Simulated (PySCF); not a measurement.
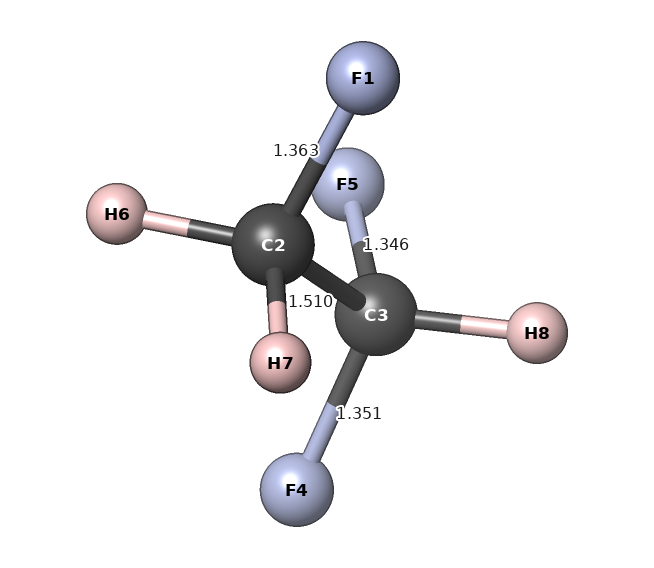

Bond lengths are marked in Å; every bond is drawn as one stick. The geometry was computed by an optimisation with PBE0-D3(BJ)/def2-SVP. No frequency run is at hand to confirm it as a minimum.

### Assign a bond order to each marked bond.

F1–C2 single; C2–C3 single; C3–F4 single; C3–F5 single.

### Give the structure as SMILES.

FCC(F)F

Run time: the PBE0-D3(BJ)/def2-SVP geometry optimisation behind this (8 atoms in its input) took 14 s on one thread (processor not recorded).
